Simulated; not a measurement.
# CoRe: one candidate structure, part 2 of 2

Where does CoRe go from the start given, nickel arsenide type (P6_3/mmc, No. 194)?

DFT PBE, scalar-relativistic, plane waves, PAW. The steps go on from the part before.

### 3 Rough relaxation on the coarse mesh

input.yaml reads:

```yaml
crystal:
  lattice:
    - [3.4264673188, 0.0, 0.0]
    - [-1.7132336594, 2.9674077433, 0.0]
    - [0.0, 0.0, 4.894953723]
  atoms:
    - { symbol: Co, position: [0.0, 0.0, 0.0], spin: 0.29 }
    - { symbol: Co, position: [0.0, 0.0, 0.5], spin: 0.29 }
    - { symbol: Re, position: [0.3333333333, 0.6666666667, 0.25] }
    - { symbol: Re, position: [0.6666666667, 0.3333333333, 0.75] }
basis:
  ecutwfc: 420
kpoints:
  mp_grid: { grid: [6, 6, 4] }
hamiltonian:
  xc: pbe
scf:
  occupations: { method: gaussian, width: 0.1 }
  lower_state_search: "off"
output:
  forces: true
  stress: true
  eigenvalues: true
  populations: true
magnetization:
  spin_polarized: true
relax:
  adjacent_minimum: "off"
  f_tol: 0.04
  max_steps: 70
  cell: { stress_tol: 0.4 }
```

Started as:

```
$ dft run input.yaml --threads 1 --pin off --max-ram 2560MiB --backend cpu --events-out ev --progress --plain --runs-dir out
```

Standard output:

```text
Warning: RAYON_NUM_THREADS=1 ignored (pool sized by the plan → 1); use --threads N
Engine: dft, aarch64-unknown-linux-gnu
Pseudopotentials: kind: paw
Pseudopotential: Co, paw, valence charge 17, recommended cutoff 420 eV (normal), Co.paw
Pseudopotential: Re, paw, valence charge 15, recommended cutoff 420 eV (normal), Re.paw
Functional definition: PBE
  parameter kappa = 0.804
  parameter beta = 0.06672455060314922
  exchange = pbe_x(kappa = kappa, mu = beta*pi^2/3)
  correlation = pbe_c(beta = beta)
Crystal: 4 atoms, lattice volume = 49.771 Å³
Basis set: ecut = 420 eV, 953 PW (Γ), exchange–correlation on 48×48×72 points (8 copies of the dense FFT grid, shifted against one another)
Bands: 39, of which v1, the nominal top of the filled ones, is band 32 counted from 1 (31 counted from 0)
Symmetry: 24 space group operations
Space group: P63/mmc (ITA 194), of the structure as read, at distance tolerance 3.7e-5 Å
Magnetic group: BNS 194.263 (UNI 1493), of the structure as read, at distance tolerance 3.7e-5 Å
k-points: 21 of 144
Non-local potential: Co, projectors of the file, l = 0: 3, l = 1: 2, l = 2: 3, l = 3: 1
Non-local potential: Re, projectors of the file, l = 0: 3, l = 1: 2, l = 2: 2, l = 3: 1
PAW form: soft (Blöchl's): semilocal exchange-correlation on the pseudo side does not see the compensation charge
PAW one-centre angular grid: Co, 590 points (default); XC on 64 Gauss nodes
PAW one-centre angular grid: Re, 590 points (default); XC on 64 Gauss nodes
Initial density: superposition of atomic densities (chi_scale 0.1, normalization cell)
Starting moments: Σ|m| = 0.58 μB on 2 of 4 sites
Initial wavefunctions: pseudopotential atomic-orbital guess
Functional: x = pbe(κ = 0.804, μ = 0.2195149727645171), c = pbe(β = 0.06672455060314922)
SCF iter   1: F=—  HF=-31986.701066 eV  |F-HF|=—  |Δ(HF+E_count)|=         —  Δρ=1.04e-1 (↑9.02e-2 ↓1.04e-1)  dr2=2.15e1  dr2_m=2.91e-2  M=0.463 μB ∫|m|=0.464 μB  β_m=0.30  ethr=3.10e-3  ⟨swp⟩=5.9  Hψ=5462  notcnv=0
preconditioner: auto → Kerker (q_TF=auto, 2.845 Å⁻¹)  [metal: Δε(μ)=0.052 eV  Ē_g=5.966 eV  σ=0.100 eV  W_gap=0.27  n_scr=22 (ndim 8)  ℏωp=29.8 eV  f_vac=0.000  D(μ)=5.42/eV (n_scr^D=84)]
spin=Collinear: Kerker preconditioning applied to the charge; magnetization (m = ρ↑ − ρ↓) channel mixes plain (no charge-response kernel on spin).
SCF iter   2: F=—  HF=-31985.246954 eV  |F-HF|=—  |Δ(HF+E_count)|=    1.45e0  Δρ=8.95e-2 (↑8.95e-2 ↓6.91e-2)  dr2=5.86e0  dr2_m=6.17e-2  M=0.241 μB ∫|m|=0.257 μB  β_m=0.30  ethr=3.10e-3  ⟨swp⟩=3.0  Hψ=3297  notcnv=0  defer=51
SCF iter   3: F=—  HF=-31984.588718 eV  |F-HF|=—  |Δ(HF+E_count)|=   6.58e-1  Δρ=2.98e-2 (↑2.68e-2 ↓2.98e-2)  dr2=2.17e0  dr2_m=5.04e-3  M=0.438 μB ∫|m|=0.440 μB  β_m=0.30  ethr=3.10e-3  ⟨swp⟩=2.0  Hψ=2765  notcnv=0  defer=39
SCF iter   4: F=—  HF=-31984.216811 eV  |F-HF|=—  |Δ(HF+E_count)|=   3.72e-1  Δρ=2.20e-2 (↑2.20e-2 ↓1.70e-2)  dr2=7.03e-1  dr2_m=4.26e-3  M=0.423 μB ∫|m|=0.424 μB  β_m=0.30  ethr=3.10e-3  ⟨swp⟩=2.0  Hψ=2540  notcnv=0  defer=39
SCF iter   5: F=—  HF=-31984.181400 eV  |F-HF|=—  |Δ(HF+E_count)|=   3.54e-2  Δρ=9.26e-3 (↑9.26e-3 ↓8.50e-3)  dr2=1.72e-1  dr2_m=2.87e-3  M=0.480 μB ∫|m|=0.482 μB  β_m=1.00  ethr=1.10e-3  ⟨swp⟩=2.2  Hψ=2217  notcnv=0  defer=36
SCF iter   6: F=—  HF=-31984.157358 eV  |F-HF|=—  |Δ(HF+E_count)|=   2.40e-2  Δρ=2.12e-3 (↑2.12e-3 ↓1.88e-3)  dr2=6.00e-3  dr2_m=8.41e-5  M=0.495 μB ∫|m|=0.498 μB  β_m=1.00  ethr=2.69e-4  ⟨swp⟩=1.9  Hψ=2219  notcnv=0  defer=36
SCF iter   7: F=—  HF=-31984.158450 eV  |F-HF|=—  |Δ(HF+E_count)|=   1.09e-3  Δρ=3.19e-3 (↑3.19e-3 ↓1.70e-3)  dr2=6.93e-3  dr2_m=5.29e-4  M=0.526 μB ∫|m|=0.529 μB  β_m=1.00  ethr=9.37e-6  ⟨swp⟩=2.0  Hψ=2110  notcnv=0  defer=36
SCF iter   8: F=—  HF=-31984.159627 eV  |F-HF|=—  |Δ(HF+E_count)|=   1.18e-3  Δρ=1.06e-3 (↑1.06e-3 ↓6.60e-4)  dr2=4.42e-4  dr2_m=2.28e-4  M=0.546 μB ∫|m|=0.549 μB  β_m=1.00  ethr=9.37e-6  ⟨swp⟩=2.4  Hψ=2472  notcnv=0  defer=36
SCF iter   9: F=—  HF=-31984.159987 eV  |F-HF|=—  |Δ(HF+E_count)|=   3.60e-4  Δρ=1.17e-3 (↑1.17e-3 ↓4.43e-4)  dr2=5.18e-4  dr2_m=2.33e-4  M=0.565 μB ∫|m|=0.568 μB  β_m=1.00  ethr=6.91e-7  ⟨swp⟩=2.3  Hψ=2271  notcnv=0  defer=36
SCF iter  10: F=—  HF=-31984.160385 eV  |F-HF|=—  |Δ(HF+E_count)|=   3.98e-4  Δρ=8.39e-4 (↑2.49e-4 ↓8.39e-4)  dr2=1.82e-4  dr2_m=1.14e-4  M=0.579 μB ∫|m|=0.582 μB  β_m=1.00  ethr=6.91e-7  ⟨swp⟩=2.0  Hψ=2214  notcnv=0  defer=36
SCF iter  11: F=—  HF=-31984.160726 eV  |F-HF|=—  |Δ(HF+E_count)|=   3.41e-4  Δρ=7.21e-4 (↑4.95e-4 ↓7.21e-4)  dr2=2.75e-5  dr2_m=1.65e-4  M=0.593 μB ∫|m|=0.597 μB  β_m=1.00  ethr=2.84e-7  ⟨swp⟩=1.4  Hψ=1654  notcnv=0  defer=36
SCF iter  12: F=—  HF=-31984.161016 eV  |F-HF|=—  |Δ(HF+E_count)|=   2.90e-4  Δρ=6.21e-4 (↑5.02e-4 ↓6.21e-4)  dr2=1.18e-5  dr2_m=1.41e-4  M=0.607 μB ∫|m|=0.610 μB  β_m=1.00  ethr=4.30e-8  ⟨swp⟩=2.0  Hψ=2365  notcnv=0  defer=36
SCF iter  13: F=—  HF=-31984.161247 eV  |F-HF|=—  |Δ(HF+E_count)|=   2.31e-4  Δρ=5.51e-4 (↑4.89e-4 ↓5.51e-4)  dr2=5.34e-6  dr2_m=1.22e-4  M=0.619 μB ∫|m|=0.623 μB  β_m=1.00  ethr=1.85e-8  ⟨swp⟩=2.0  Hψ=2572  notcnv=0  defer=36
SCF iter  14: F=—  HF=-31984.161448 eV  |F-HF|=—  |Δ(HF+E_count)|=   2.01e-4  Δρ=5.88e-4 (↑3.12e-4 ↓5.88e-4)  dr2=3.01e-5  dr2_m=8.87e-5  M=0.629 μB ∫|m|=0.633 μB  β_m=1.00  ethr=8.34e-9  ⟨swp⟩=2.1  Hψ=2907  notcnv=0  defer=36
SCF iter  15: F=—  HF=-31984.161621 eV  |F-HF|=—  |Δ(HF+E_count)|=   1.73e-4  Δρ=5.34e-4 (↑5.34e-4 ↓4.11e-4)  dr2=6.37e-6  dr2_m=1.01e-4  M=0.640 μB ∫|m|=0.644 μB  β_m=1.00  ethr=8.34e-9  ⟨swp⟩=2.1  Hψ=2900  notcnv=0  defer=36
SCF iter  16: F=—  HF=-31984.161765 eV  |F-HF|=—  |Δ(HF+E_count)|=   1.43e-4  Δρ=5.40e-4 (↑5.40e-4 ↓3.23e-4)  dr2=1.89e-5  dr2_m=8.28e-5  M=0.649 μB ∫|m|=0.654 μB  β_m=0.30  ethr=8.34e-9  ⟨swp⟩=2.0  Hψ=2806  notcnv=0  defer=36
Mixer restart at iter 16: flushing history
spin-set hold released at iteration 16 (site moments' squared step at or under half its running peak, from the soft ceiling on): the magnetisation degrees of freedom join the quasi-Newton model from the next iteration; the mixer history was flushed
SCF iter  17: F=—  HF=-31984.161940 eV  |F-HF|=—  |Δ(HF+E_count)|=   1.76e-4  Δρ=6.32e-4 (↑5.91e-4 ↓6.32e-4)  dr2=5.61e-6  dr2_m=1.68e-4  M=0.656 μB ∫|m|=0.660 μB  β_m=0.65  ethr=8.34e-9  ⟨swp⟩=2.1  Hψ=2965  notcnv=0  defer=36
SCF iter  18: F=—  HF=-31984.162221 eV  |F-HF|=—  |Δ(HF+E_count)|=   2.81e-4  Δρ=1.31e-3 (↑1.31e-3 ↓5.62e-4)  dr2=2.33e-4  dr2_m=3.91e-4  M=0.673 μB ∫|m|=0.678 μB  β_m=0.80  ethr=8.34e-9  ⟨swp⟩=2.5  Hψ=3100  notcnv=0  defer=36
SCF iter  19: F=—  HF=-31984.162373 eV  |F-HF|=—  |Δ(HF+E_count)|=   1.52e-4  Δρ=8.10e-4 (↑8.09e-4 ↓8.10e-4)  dr2=2.32e-6  dr2_m=2.98e-4  M=0.691 μB ∫|m|=0.696 μB  β_m=0.26  ethr=8.34e-9  ⟨swp⟩=2.5  Hψ=3184  notcnv=0  defer=36
SCF iter  20: F=—  HF=-31984.162400 eV  |F-HF|=—  |Δ(HF+E_count)|=   2.72e-5  Δρ=2.67e-4 (↑2.11e-4 ↓2.67e-4)  dr2=2.43e-6  dr2_m=2.55e-5  M=0.700 μB ∫|m|=0.705 μB  β_m=0.69  ethr=3.62e-9  ⟨swp⟩=2.6  Hψ=3075  notcnv=0  defer=36
SCF iter  21: F=—  HF=-31984.162524 eV  |F-HF|=—  |Δ(HF+E_count)|=   1.24e-4  Δρ=7.20e-5 (↑7.20e-5 ↓6.63e-5)  dr2=2.24e-6  dr2_m=1.45e-6  M=0.731 μB ∫|m|=0.737 μB  β_m=0.92  ethr=3.62e-9  ⟨swp⟩=3.0  Hψ=3573  notcnv=0  defer=36
SCF iter  22: F=—  HF=-31984.162526 eV  |F-HF|=—  |Δ(HF+E_count)|=   1.79e-6  Δρ=5.35e-5 (↑5.35e-5 ↓2.43e-5)  dr2=1.28e-6  dr2_m=3.81e-7  M=0.734 μB ∫|m|=0.739 μB  β_m=0.96  ethr=3.50e-9  ⟨swp⟩=2.0  Hψ=2244  notcnv=0  defer=36
iter 23 did not close the SCF: its close was put off for a magnetic moment that had not settled (scf_convergence_deferred on its scf_iter line)
SCF iter  23: F=-31984.162526 eV  HF=-31984.162526 eV  |F-HF|=1.21e-8  |Δ(HF+E_count)|=   3.43e-7  Δρ=1.48e-5 (↑1.48e-5 ↓8.03e-6)  dr2=2.38e-8  dr2_m=5.25e-8  M=0.732 μB ∫|m|=0.738 μB  β_m=0.97  ethr=1.56e-10  ⟨swp⟩=7.3  Hψ=6988  notcnv=0
SCF iter  24: F=-31984.162526 eV  HF=-31984.162526 eV  |F-HF|=3.92e-8  |Δ(HF+E_count)|=   1.71e-8  Δρ=6.67e-6 (↑6.67e-6 ↓4.31e-6)  dr2=4.21e-8  dr2_m=8.57e-10  M=0.732 μB ∫|m|=0.738 μB  ethr=3.72e-11  ⟨swp⟩=1.8  Hψ=5079  notcnv=0
SCF 1 converged in 24 iterations: F = -31984.162526 eV  dr2 = 4.21e-8
relax step   1: F+E_penalty+E_count = -31984.16252618 eV  Δ(F+E_penalty+E_count) = +0.000e0 eV  max|allowed force component| = 1.480e-16 eV/Å  Δτ_max = 0.0000 Å  P = +43.100 GPa  Ω = 49.771 Å³  (24 SCF iters, dr2 threshold 1.00e-7 eV, accepted)
[... from here on, the SCF cycles and remarks between the steps are left out ...]
relax step   2: F+E_penalty+E_count = -31985.13576811 eV  Δ(F+E_penalty+E_count) = -9.732e-1 eV  max|allowed force component| = 9.252e-17 eV/Å  Δτ_max = 0.0000 Å  P = +5.866 GPa  Ω = 54.935 Å³  energy of the carried Pulay correction = -5.959e-3 eV  (16 SCF iters, dr2 threshold 4.00e-7 eV, accepted)
relax step   3: F+E_penalty+E_count = -31985.32804449 eV  Δ(F+E_penalty+E_count) = -1.923e-1 eV  max|allowed force component| = 1.457e-16 eV/Å  Δτ_max = 0.0000 Å  P = -1.170 GPa  Ω = 56.021 Å³  energy of the carried Pulay correction = -7.216e-3 eV  (13 SCF iters, dr2 threshold 4.00e-7 eV, accepted)
relax step   4: F+E_penalty+E_count = -31985.32991150 eV  Δ(F+E_penalty+E_count) = -1.867e-3 eV  max|allowed force component| = 1.272e-16 eV/Å  Δτ_max = 0.0000 Å  P = -0.325 GPa  Ω = 55.832 Å³  energy of the carried Pulay correction = -7.020e-3 eV  (7 SCF iters, dr2 threshold 4.00e-7 eV, accepted)
relax step   5: F+E_penalty+E_count = -31985.35838617 eV  Δ(F+E_penalty+E_count) = -2.847e-2 eV  max|allowed force component| = 1.457e-16 eV/Å  Δτ_max = 0.0000 Å  P = +0.671 GPa  Ω = 55.832 Å³  stress off target by 1.02e0 GPa  SCF on the basis re-selected at this cell (its energy is not comparable with the rows above)  (9 SCF iters)
relax step   6: F+E_penalty+E_count = -31985.35906977 eV  Δ(F+E_penalty+E_count) = -6.836e-4 eV  max|allowed force component| = 2.544e-17 eV/Å  Δτ_max = 0.0000 Å  P = +0.113 GPa  Ω = 55.948 Å³  energy of the carried Pulay correction = -1.092e-4 eV  (7 SCF iters, dr2 threshold 4.00e-7 eV, accepted)
relax step   7: F+E_penalty+E_count = -31985.35917982 eV  Δ(F+E_penalty+E_count) = -1.100e-4 eV  max|allowed force component| = 5.782e-18 eV/Å  Δτ_max = 0.0000 Å  P = +0.111 GPa  Ω = 55.948 Å³  stress off target by 1.53e-1 GPa  SCF on the basis re-selected at this cell (its energy is not comparable with the rows above)  (6 SCF iters)
basis re-selected at this cell: Δ(F+E_penalty+E_count) = -1.100e-4 eV, ΔP = -0.002 GPa vs the last step (what re-selecting the basis moved, of the pressure what is left beyond the Pulay correction that the steps carried, after the strain that the cell walked since its last selection, with what the two solves' SCF thresholds leave and, on support functions, any second-order correction that the steps lacked; it is no measure of the basis error at this ecutwfc). This SCF's stress stands 1.53e-1 GPa from its target on what of the cell is left free (relax.cell.stress_tol is 4.00e-1 GPa) and its largest allowed force component is 5.78e-18 eV/Å (relax.f_tol is 4.00e-2 eV/Å): within both
SCF converged after 6 iterations
Magnetization: -0.0001 μB (32.0000 up, 32.0000 down)
Absolute magnetization: 0.0001 μB (∫|ρ↑−ρ↓|, with the PAW one-centre terms)
Spin contamination: 0.0000 ħ² per cell (⟨S²⟩ above its minimum at these occupations)
Per-site moments (μB) at R_I (Å): [(-1.4850081127742103e-5, 0.9632216987040308), (-1.4850081127837077e-5, 0.9632216987040308), (-1.2797965323742832e-5, 1.0082406490146132), (-1.279796532338033e-5, 1.008240649014613)]
Free energy (F): -31985.359180 eV
Harris-Foulkes:  -31985.359180 eV  (|F-HF|=3.71e-10)
Internal energy: -31985.324959 eV  (E = F + TS)
E sigma→0 (E₀):  -31985.342069 eV
Entropy (-TS):   -0.034221 eV (-8.555 meV/atom)
Fermi energy:    19.926693 eV
--- Per-component energies (eV) ---
  E_band       = -741.258311
  E_kinetic    = 1990.992723
  E_local      = -8426.526863  (includes V_loc(G=0)·N_el)
  E_nonlocal   = 1002.829608
  E_hartree    = 3486.018452
  E_xc         = -1124.799753
  E_vxc        = -1017.277051  (∫ρ·V_xc dr)
  E_paw        = -20347.135086  (= ΣΔE_a)
  E_vpaw       = -1263.312698  (= ΣTr[D̂ρ^β])
  E_aug_tail   = 0.000024  (compensation charges beyond the density's cutoff)
  E_ewald      = -8566.704064
  E_smearing   = -0.034221  (= −TS)
  E_closure    = 0.000000  (closes the sum)
  Σ components = -31985.359180   (vs F -31985.359180, Δ=0.00e0)
--- Forces (eV/Å), atoms counted from 1 ---
  atom   1  Co    -0.00000000     0.00000000     0.00000000
  atom   2  Co     0.00000000     0.00000000     0.00000000
  atom   3  Re     0.00000000     0.00000000     0.00000000
  atom   4  Re     0.00000000     0.00000000    -0.00000000
  max |Σ_I F_I| component: 2.52e-29 eV/Å
--- Stress (GPa, compression-positive) ---
        0.153339      -0.000000       0.000000
       -0.000000       0.153339      -0.000000
        0.000000      -0.000000       0.026572
  P = ⅓ Tr σ = 0.1111 GPa (1.111 kbar)
--- Band table (eV; the first three rows and the last of 42) ---
  k-point 0 ↑: bands = ["-75.5400", "-75.4978", "-60.5501", "-60.5352", "-39.1117", "-38.7791", "-38.7656", "-38.7656", "-38.7262", "-38.7262", "-22.5135", "-22.4398", "-22.4398", "-22.3560", "-22.3560", "-22.2881", "10.6831", "14.9394", "15.0794", "15.0794", "15.3756", "15.3756", "15.4500", "17.1438", "17.1438", "17.2402", "17.4448", "17.4448", "18.9225", "18.9225", "19.8726", "19.8726", "20.5335", "21.2423", "21.2423", "21.5193", "21.5193", "22.4695", "23.2044"]
[... 3 lines left out ...]
--- Relaxed structure (5 steps of the walk, 5 accepted, 2 SCFs on fresh bases) ---
  F+E_penalty+E_count = -31985.35917982 eV   max|allowed force component| = 5.782e-18 eV/Å   (the final SCF, on the basis selected at the relaxed cell)
  cell:  # Å, volume = 55.9480 Å³
    - [3.719297178459438, 5.740894790533882e-33, 0.0]
    - [-1.859648589229719, 3.2210058407696582, 0.0]
    - [0.0, 0.0, 4.670165811898332]
  atoms:
    - { symbol: Co, position: [4.162375064086653e-34, -8.089606837388611e-35, 0.0] }
    - { symbol: Co, position: [4.933860317091724e-34, -1.542285973176708e-36, 0.5000000000000001] }
    - { symbol: Re, position: [0.3333333333333333, 0.6666666666666667, 0.25000000000000006] }
    - { symbol: Re, position: [0.6666666666666667, 0.33333333333333337, 0.75] }
--- Löwdin populations: 4 sites ---
  site symbol       q [e]    m [muB]
     0     Co     16.7638    -0.0000
     1     Co     16.7638    -0.0000
     2     Re     14.8939    -0.0000
     3     Re     14.8939    -0.0000
  spilling = 0.010698 (of n_electrons = 64.000000)
```

Wall time 40 s (1 thread of Arm Neoverse V2, shared host); peak memory 0.38 GiB.

The steps of the relaxation:

```
step  energy from step 1 (eV/cell)  largest force component (eV/Å)  pressure (GPa)  volume (Å³)
   1                        0.0000                          0.0000           43.10        49.77
   2                       -0.9732                          0.0000            5.87        54.93
   3                       -1.1655                          0.0000           -1.17        56.02
   4                       -1.1674                          0.0000           -0.33        55.83
   5                       -1.1959                          0.0000            0.67        55.83
   6                       -1.1965                          0.0000            0.11        55.95
   7                       -1.1967                          0.0000            0.11        55.95
```

Step 1 is the start. Steps 5, 7 each repeat the geometry before them on a plane-wave basis chosen anew, so the energy can jump there without any move.

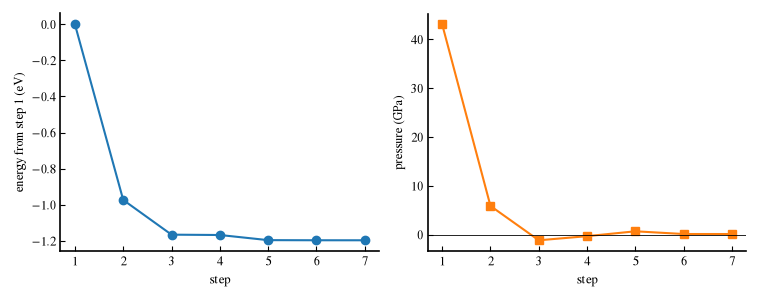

Energy and pressure along the relaxation.

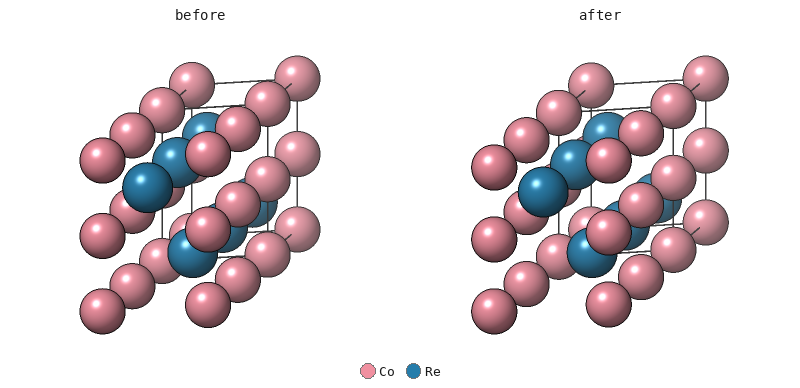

The structure before (left) and after (right) the relaxation, drawn at the same scale.

|  | before | after | change |
| --- | --- | --- | --- |
| a (Å) | 3.426 | 3.719 | +8.5 % |
| b (Å) | 3.426 | 3.719 | +8.5 % |
| c (Å) | 4.895 | 4.670 | -4.6 % |
| volume (Å³/atom) | 12.44 | 13.99 | +12.4 % |
| shortest distance (Å) | 2.326 | 2.335 | +0.4 % |
| space group (0.01 Å) | P6_3/mmc | P6_3/mmc | same |

The run keeps the 24 symmetry operations of the start, so it could not have lowered the symmetry.

Site by site:

| atom | Löwdin electrons |
| --- | --- |
| Co1 | 16.76 |
| Co2 | 16.76 |
| Re3 | 14.89 |
| Re4 | 14.89 |

The Löwdin counts miss 0.68 of the 64 electrons, which the atomic orbitals do not span, so they are no charges.

### 4 Relaxing cell and atoms

input.yaml reads:

```yaml
crystal:
  lattice:
    - [3.7192971785, 0.0, 0.0]
    - [-1.8596485892, 3.2210058408, 0.0]
    - [0.0, 0.0, 4.6701658119]
  atoms:
    - { symbol: Co, position: [0.0, 0.0, 0.0] }
    - { symbol: Co, position: [0.0, 0.0, 0.5] }
    - { symbol: Re, position: [0.3333333333, 0.6666666667, 0.25] }
    - { symbol: Re, position: [0.6666666667, 0.3333333333, 0.75] }
basis:
  ecutwfc: 420
kpoints:
  mp_grid: { grid: [12, 12, 10] }
hamiltonian:
  xc: pbe
scf:
  occupations: { method: gaussian, width: 0.1 }
output:
  forces: true
  stress: true
  eigenvalues: true
relax:
  adjacent_minimum: "off"
  f_tol: 0.01
  max_steps: 80
  cell: { stress_tol: 0.05 }
```

Started as:

```
$ dft run input.yaml --threads 1 --pin off --max-ram 2560MiB --backend cpu --events-out ev --progress --plain --runs-dir out
```

Standard output (excerpt; [...] marks lines left out):

```text
Warning: RAYON_NUM_THREADS=1 ignored (pool sized by the plan → 1); use --threads N
[...]
Pseudopotentials: kind: paw
Pseudopotential: Co, paw, valence charge 17, recommended cutoff 420 eV (normal), Co.paw
Pseudopotential: Re, paw, valence charge 15, recommended cutoff 420 eV (normal), Re.paw
Functional definition: PBE
[...]
Crystal: 4 atoms, lattice volume = 55.948 Å³
Basis set: ecut = 420 eV, 1095 PW (Γ), exchange–correlation on 50×50×64 points (8 copies of the dense FFT grid, shifted against one another)
Bands: 39, of which v1, the nominal top of the filled ones, is band 32 counted from 1 (31 counted from 0)
Symmetry: 24 space group operations
Space group: P63/mmc (ITA 194), of the structure as read, at distance tolerance 3.8e-5 Å
k-points: 114 of 1440
[...]
SCF iter   1: F=—  HF=-31985.372682 eV  |F-HF|=—  |Δ(HF+E_count)|=         —  Δρ=1.46e-2  dr2=3.79e-2  ethr=1.77e-3  ⟨swp⟩=5.4  Hψ=15592  notcnv=0
[...]
  atom   4  Re     0.00000000     0.00000000    -0.00000000
[...]
--- Stress (GPa, compression-positive) ---
        0.004270       0.000000      -0.000000
        0.000000       0.004270       0.000000
       -0.000000       0.000000       0.005348
  P = ⅓ Tr σ = 0.0046 GPa (0.046 kbar)
--- Band table (eV; the first three rows and the last of 114) ---
[...]
--- Relaxed structure (3 steps of the walk, 3 accepted, 1 SCFs on fresh bases) ---
  F+E_penalty+E_count = -31985.36374537 eV   max|allowed force component| = 7.401e-17 eV/Å   (the final SCF, on the basis selected at the relaxed cell)
  cell:  # Å, volume = 55.9861 Å³
    - [3.7167160096283656, -2.8847504726614656e-11, 0.0]
    - [-1.8583580047892, 3.2187704830049166, 0.0]
    - [0.0, 0.0, 4.679834687874223]
  atoms:
    - { symbol: Co, position: [5.222556876803103e-35, 7.785522351598954e-38, 5.0340583104223964e-39] }
    - { symbol: Co, position: [5.114677515239262e-35, 7.785522350632109e-38, 0.5] }
    - { symbol: Re, position: [0.33333333333333337, 0.6666666666666667, 0.25] }
    - { symbol: Re, position: [0.6666666666666666, 0.3333333333333333, 0.7500000000000001] }
```

Wall time 41 s (1 thread of Arm Neoverse V2, shared host); peak memory 0.47 GiB.

The steps of the relaxation:

```
step  energy from step 1 (eV/cell)  largest force component (eV/Å)  pressure (GPa)  volume (Å³)
   1                        0.0000                          0.0000            0.17        55.95
   2                       -0.0002                          0.0000            0.04        55.98
   3                       -0.0002                          0.0000            0.00        55.99
   4                       -0.0002                          0.0000            0.00        55.99
```

Step 1 is the start. Step 4 repeats the geometry before it on a plane-wave basis chosen anew for that cell, so its energy need not be comparable with the rows above.

|  | before | after | change |
| --- | --- | --- | --- |
| a (Å) | 3.719 | 3.717 | -0.1 % |
| b (Å) | 3.719 | 3.717 | -0.1 % |
| c (Å) | 4.670 | 4.680 | +0.2 % |
| volume (Å³/atom) | 13.99 | 14.00 | +0.1 % |
| shortest distance (Å) | 2.335 | 2.340 | +0.2 % |
| space group (0.01 Å) | P6_3/mmc | P6_3/mmc | same |

The run keeps the 24 symmetry operations of the start, so it could not have lowered the symmetry.

### 5 Results

The summary covers parts 1 to 2. Changes of volume or cell count from the first structure of part 1.

Formation energies count from the elements, computed with the same settings in runs not shown here.

```
                          quantity                                                                       value
                              cell  a = 3.717 Å, b = 3.717 Å, c = 4.680 Å, α = 90.00°, β = 90.00°, γ = 120.00°
                       space group                                                          P6_3/mmc (No. 194)
                            volume                                                               14.00 Å³/atom
                   gap on the mesh                                                                none (metal)
formation energy from the elements                                                              +0.777 eV/atom
```

The space group stayed P6_3/mmc, and from the first guess the volume went from 12.44 to 14.00 Å³/atom. The formation energy of +0.78 eV/atom is positive, so the elements lie lower than this structure; another structure of the compound can lie lower. Spin-orbit coupling is left out for Re. Some metallic runs here have no spin polarisation while others do, so their energies compare only roughly.
